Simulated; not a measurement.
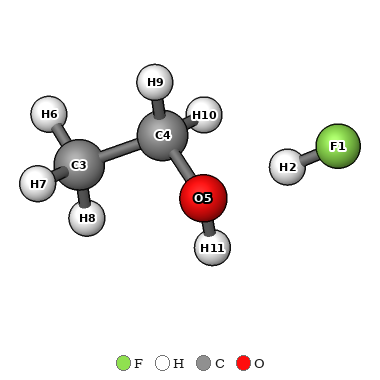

The system is the pair FH···C₂H₆O; the picture shows the reference structure. The turn is about an axis along (−0.98, −0.17, −0.14) in the frame of the relaxed pair, normal to the line between the partners. First axis: distance O5···H2. Second axis: turn of F1, H2 about O5. The scan uses a 9 × 9 grid. Energies are in kJ/mol, from the two partners far apart, frozen as in the relaxed pair, each in its own basis (no counterpoise correction). These are results of an electronic-structure code, RKS PBE-D4/def2-SVPD, not measurements.

Its coordinates:

```xyz
11

F     0.3944    0.6760   -3.1926
H     0.3791    0.2184   -2.3428
C    -0.0446   -0.2686    1.5208
C    -0.1123    0.3989    0.1576
O     0.3007   -0.4864   -0.9036
H    -0.3338    0.4515    2.3104
H     0.9789   -0.6299    1.7330
H    -0.7420   -1.1281    1.5833
H     0.5856    1.2542    0.0963
H    -1.1325    0.7870   -0.0496
H    -0.2733   -1.2729   -0.9127
```

Range: distance O5···H2 from 1.348 to 2.748 Å; turn of F1, H2 about O5 from −60 to 60°.

> What landscape does the calculation give?

The lowest grid point is at distance O5···H2 = 1.549 Å, turn of F1, H2 about O5 = 0°, −54 kJ/mol from the two partners far apart, frozen as in the relaxed pair, each in its own basis (no counterpoise correction). No other kind of well shows on this grid. The highest grid point, distance O5···H2 = 1.348 Å, turn of F1, H2 about O5 = −60°, lies 470 kJ/mol above the lowest. Round the minimum the two coordinates are nearly uncoupled.

```tsv
turn of F1, H2 about O5 ↓, distance O5···H2 →	1.348	1.424	1.549	1.702	1.878	2.073	2.284	2.509	2.748
60	10	−3	−15	−21	−22	−20	−17	−14	−11
45	−10	−21	−30	−33	−32	−28	−23	−18	−14
30	−25	−35	−43	−44	−40	−34	−28	−22	−17
15	−36	−44	−51	−51	−46	−39	−31	−25	−19
0	−39	−48	−54	−53	−48	−40	−32	−25	−20
−15	−34	−43	−50	−50	−45	−38	−31	−24	−19
−30	−9	−21	−32	−37	−36	−31	−26	−21	−16
−45	79	55	26	5	−8	−14	−16	−15	−13
−60	416	347	253	166	96	46	16	−1	−7
```

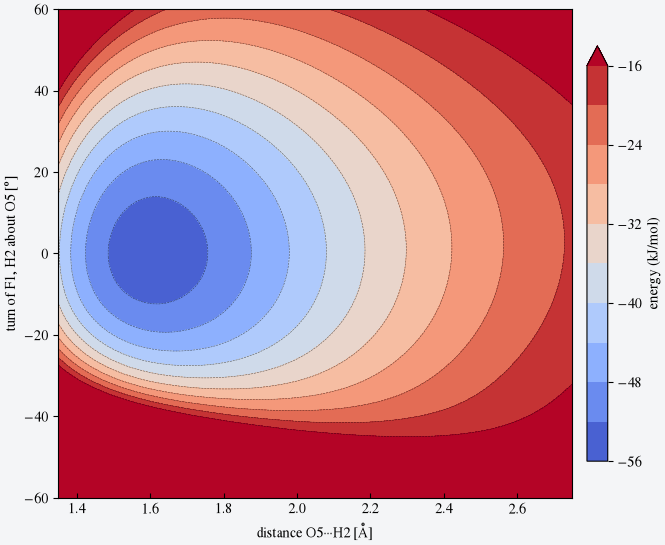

The picture shows filled contours, one colour for all values above the top of the scale. Between grid points the surface is interpolated.

Each point was launched as `dft run input.yaml --threads 1 --pin off --max-ram 2560MiB --backend cpu --events-out ev --progress --plain --runs-dir out`. Time for the 81 points that were run: 17 min on 1 thread of Intel(R) Xeon(R) Processor @ 2.50GHz (Skylake/Cascade Lake) (shared host).
